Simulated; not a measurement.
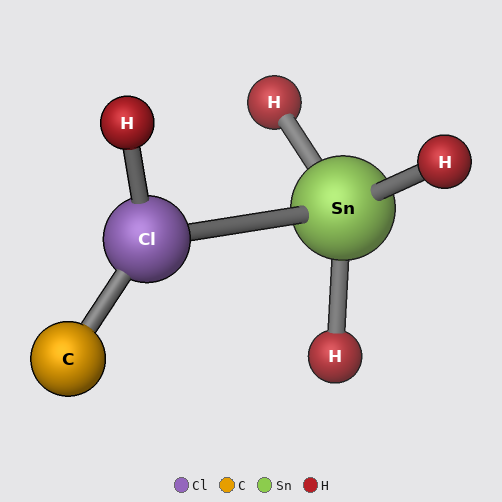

The species has charge +1 and is a spin singlet. The geometry was computed by an optimisation with PBE0-D4/def2-TZVP. No frequency run is at hand to confirm it as a minimum. Level of theory: RKS PBE0-D4/def2-TZVPP, core potentials on Sn.

Question: Give the dispersion correction at this level.

Answer: −9.8 kJ/mol.

Question: What is the HOMO energy (Kohn–Sham orbital)?

Answer: −11.08 eV.

Question: What is the LUMO energy (Kohn–Sham orbital)?

Answer: −8.13 eV.

Cost: the PBE0-D4/def2-TZVPP run behind this (7 atoms in its input) took 3.2 s of wall time on 2 threads of Arm Neoverse V2. The host was shared, so the time is rough. The program was a development build.
